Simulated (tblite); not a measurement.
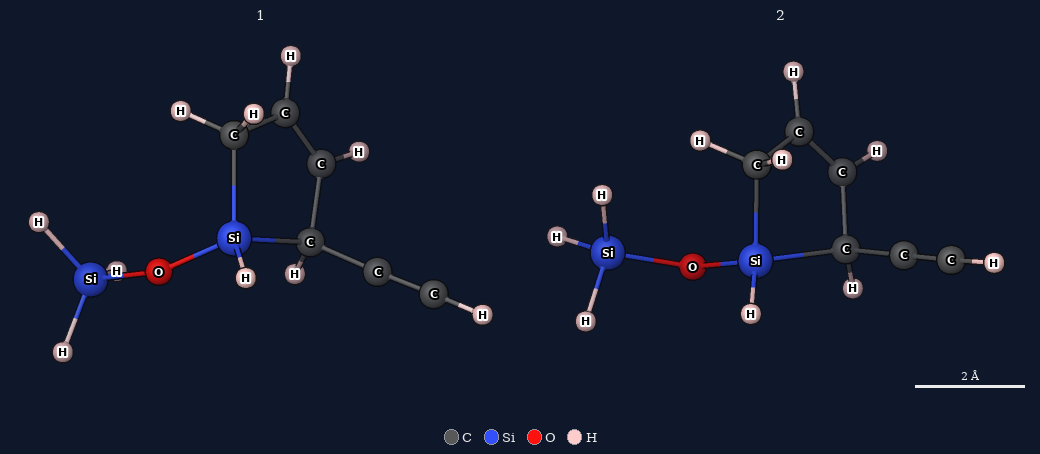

Two geometries of C$_{6}$H$_{10}$OSi$_{2}$, drawn at one scale. One is the start of a relaxation, the other its converged end. A ball-and-stick model, seen at a tilt.

All numbers below come from GFN2-xTB geometry optimisation, gas phase (tblite). 

### Which geometry has the lower energy?

Structure 1 is the relaxed one. The energy falls by 26.3 kcal/mol in 116 geometry steps. An H atom moves most after the best rigid fit: 1.68 Å. By element the largest moves are H 1.68 Å, O 1.39 Å, C 0.95 Å, Si 0.81 Å. Near-neighbour distances that change, for instance: Si–Si 2.808 → 3.184 Å, O–Si 1.711 → 1.624 Å, C–Si 1.859 → 1.921 Å, C–C 1.502 → 1.444 Å. Among the angles between lasting bonds that change: Si–O–Si 111.0° → 157.2°, O–Si–H 116.8° → 104.5°, C–C–H 118.3° → 109.8°. Among other motions, torsion angles change about O–Si by about 120°, O–Si by about 110°, C–Si by about 30°.

Run time: the GFN2-xTB geometry optimisation behind this (19 atoms in its input) needed 1.9 s of wall time on one thread of Arm Neoverse N1, with a peak memory of 0.18 GiB. The host was shared with other jobs.
